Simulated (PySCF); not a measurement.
## Electronic structure of C₈H₁₆O₂Si (Si(vinyl)2(OEt)2) in real space

| atom | x (Å) | y (Å) | z (Å) |
| --- | --- | --- | --- |
| Si | 0.3064 | -0.2148 | 0.4214 |
| C | 0.2615 | -0.5899 | 2.2399 |
| C | -0.3780 | -1.6565 | 2.7337 |
| H | 0.7645 | 0.0891 | 2.9417 |
| H | -0.8949 | -2.3586 | 2.0706 |
| H | -0.4166 | -1.8712 | 3.8079 |
| C | 2.0584 | -0.1184 | -0.2125 |
| C | 3.1252 | -0.4616 | 0.5197 |
| H | 2.2317 | 0.2444 | -1.2354 |
| H | 3.0213 | -0.8317 | 1.5465 |
| H | 4.1492 | -0.3988 | 0.1332 |
| O | -0.4542 | 1.2154 | 0.0270 |
| C | 0.0057 | 2.5054 | 0.3376 |
| C | -0.6765 | 3.5172 | -0.5541 |
| H | -0.2078 | 2.7365 | 1.3990 |
| H | 1.1050 | 2.5718 | 0.2148 |
| H | -0.3567 | 4.5399 | -0.3031 |
| H | -0.4366 | 3.3252 | -1.6108 |
| H | -1.7685 | 3.4534 | -0.4365 |
| O | -0.5777 | -1.4063 | -0.3113 |
| C | -0.9366 | -1.4299 | -1.6731 |
| C | -1.9766 | -2.5017 | -1.8997 |
| H | -1.3298 | -0.4431 | -1.9781 |
| H | -0.0437 | -1.6314 | -2.2957 |
| H | -2.2615 | -2.5518 | -2.9615 |
| H | -1.5874 | -3.4853 | -1.5959 |
| H | -2.8785 | -2.2930 | -1.3051 |

Geometry: PBE0-D3(BJ)/def2-SVP.

Theory: PySCF 2.14.0, CAM-B3LYP/def2-SVPD, SCF density, gas phase.

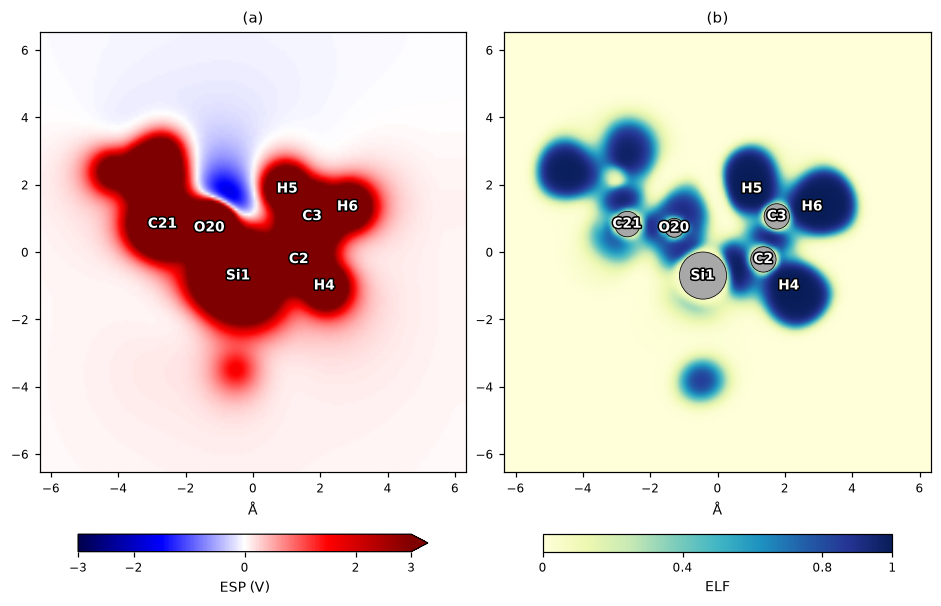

Figure 1. (a) electrostatic potential; (b) electron localisation function on the plane of atoms C2, Si1 and O20. Grey discs cover the atomic cores in the ELF map.

Q: Interpret the plot.

A:
- The plane passes through Si, C, H and O nuclei.
- C–C (1.34 Å): the ELF peaks at about 0.90 between the atoms (a multiple bond).
- C–O (1.41 Å): the ELF peaks at about 0.90 between the atoms; a polar covalent bond.
- Si–O (1.65 Å): the ELF peaks at about 0.90 between the atoms; a polar covalent bond.
- C–Si (1.86 Å): the ELF peaks at about 1 between the atoms: a shared electron pair.
- C–H (1.10 Å): the ELF climbs to about 1 towards the hydrogen, as it does in any bond to H (an ordinary covalent bond to hydrogen).
- The ELF also peaks beside O20, away from the bonds: lone-pair regions.
- In this plane, outside the dense part of the molecule, the potential is most negative (−1.7 V) near O20.

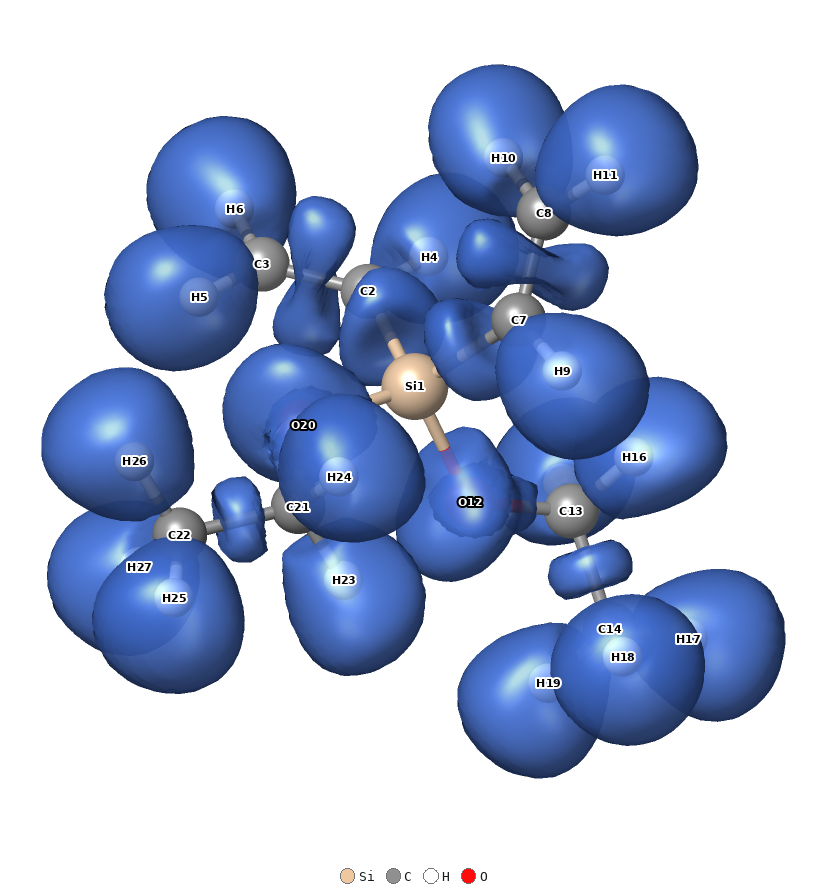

Figure 2. Isosurface of the electron localisation function at 0.75 (blue), seen at a tilt. Core shells and regions of very low density are left out.

Q: Describe the localisation domains.

A: At this value the surface marks out four regions between bonded C–C atoms (shared pairs), two regions between bonded C–Si atoms (shared pairs), 16 regions around hydrogen nuclei and two regions on O in which the atom's valence shell and bonds are merged. Along the contacts the grid gives the following. C–O (1.40 Å): the ELF peaks at about 0.90 between the atoms, as expected for a polar covalent bond.

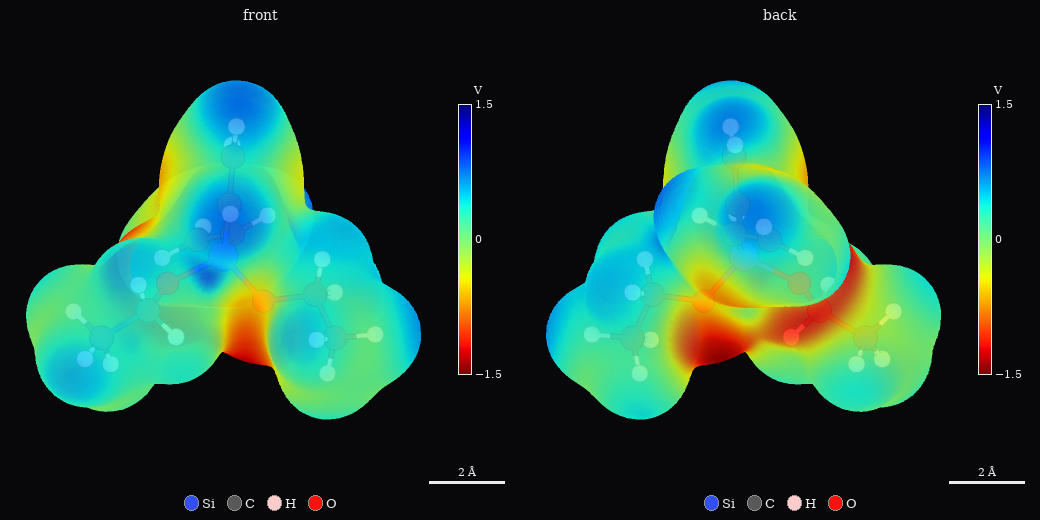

Figure 3. The electrostatic potential painted on the density surface at 0.002 e/bohr³, seen from the front and from behind; the colour scale runs from red (negative) to blue (positive).

Q: Where is the surface potential most negative and most positive?

A: The most negative region (about −1.4 V) lies over O12, the most positive (about +0.9 V) over Si1 and C13. O12 is a likely acceptor of a hydrogen bond.

Q: How polar is the molecule by this calculation?

A: Its dipole moment is 1.35 D.

Run time: the TDDFT CAM-B3LYP/def2-SVPD run behind this (27 atoms in its input) needed 91 s of wall time on 2 threads of AMD EPYC 9R45, with a peak memory of 2.6 GiB. The host was shared with other jobs, which can slow a run.
